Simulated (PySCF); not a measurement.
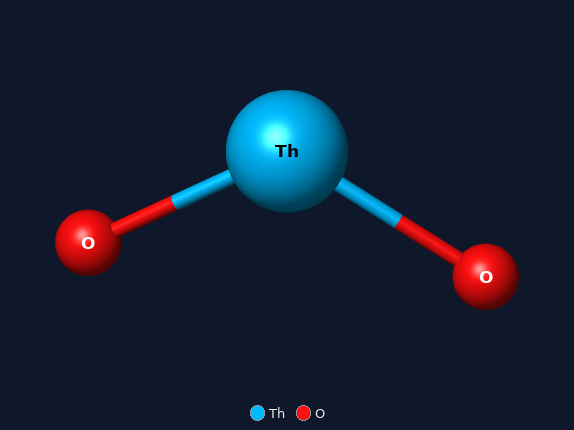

Charge 0, singlet. Harmonic vibrations computed with RKS-based PBE0, Th Stuttgart RSC 1997 with ECP60, O def2-TZVP; scalar-relativistic core potentials; density fitting (PySCF 2.14.0) at a stationary point of the same level.

Minimum or transition state?

Answer. A minimum: no imaginary frequency, and the lowest mode lies at 151 cm⁻¹.

List the wavenumbers.

Answer. 3 modes: 151, 791, 843 cm⁻¹.

The search tried a few shapes and spins; others may lie lower.

Cost: the PySCF run behind this (3 atoms in its input) took 47 s of wall time on 4 threads of Arm Neoverse V2. The host was shared with other jobs.
